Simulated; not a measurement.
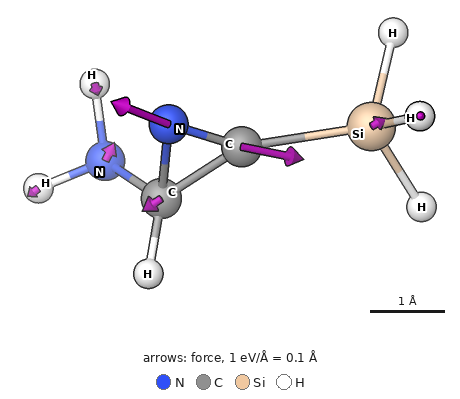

Starting geometry of C2H6N2Si with the computed forces as purple arrows. The picture is a ball-and-stick view, seen at a tilt.

The run was meant to prepare an end point of a later path (inversion) calculation, from a guessed geometry; whether the relaxed structure still is that end point isn't judged here.

The calculation used RKS PBE0-D4/6-31G.

Input
```yaml
crystal:
  periodic: [false, false, false]
  atoms:
    - { symbol: "N", position_ang: [0.1554, -0.6577, 1.9499] }
    - { symbol: C, position_ang: [0.6775, -0.7403, 0.6134] }
    - { symbol: "N", position_ang: [1.3348, 0.5354, 0.2104] }
    - { symbol: C, position_ang: [0.3619, 0.2113, -0.3667] }
    - { symbol: Si, position_ang: [-0.8563, 0.6371, -1.6059] }
    - { symbol: H, position_ang: [0.2308, 0.3749, 2.232] }
    - { symbol: H, position_ang: [0.7048, -1.1345, 2.6056] }
    - { symbol: H, position_ang: [1.2026, -1.6435, 0.3131] }
    - { symbol: H, position_ang: [-1.8536, 1.6687, -1.0945] }
    - { symbol: H, position_ang: [-0.2291, 1.2117, -2.7911] }
    - { symbol: H, position_ang: [-1.6634, -0.5202, -2.0457] }
basis:
  gaussian: { orbitals: "6-31G" }
hamiltonian:
  xc: pbe0
  dispersion: d4
relax:
  f_tol: 0.015
  max_steps: 40
```

Launched with:
```bash
dft run input.yaml --threads 1 --pin off --max-ram 2048MiB --backend cpu --events-out ev --progress --plain --runs-dir out
```

### Is this structure relaxed? If not, where do the atoms go?

It isn't relaxed: the largest force vector, on N3, is 10.74 eV/Å. The final displacements have little in common with the starting forces (cosine between the two patterns 0.09). The atom that moves furthest after the best rigid fit is N3 (0.61 Å). Largest moves by element: N 0.61 Å, H 0.51 Å, C 0.20 Å, Si 0.09 Å. Near-neighbour distances that change, for instance: C2–N3 1.491 → 1.609 Å, N3–C4 1.177 → 1.288 Å, C4–Si5 1.789 → 1.886 Å, N1–H6 1.073 → 1.007 Å. Bond angles that change, for instance: C2–N1–H6 105.9° → 118.9°, H6–N1–H7 104.7° → 115.4°, N1–C2–N3 111.2° → 121.1°. Among other motions, torsion angles change about C4–Si5 by about 40°. After 13 accepted moves (14 points after the start) the energy has fallen by 120.8 kJ/mol. The largest force component goes from 9.3 to 0.013 eV/Å. The line search rejected the trial step at point 7 of the run, counted from 0.

Cost: the PBE0-D4/6-31G relaxation behind this (11 atoms in its input) took 68 s (wall time) on one thread of AMD EPYC 7R43 (Zen 3). The host was shared, so the time is rough. The program was a development build.
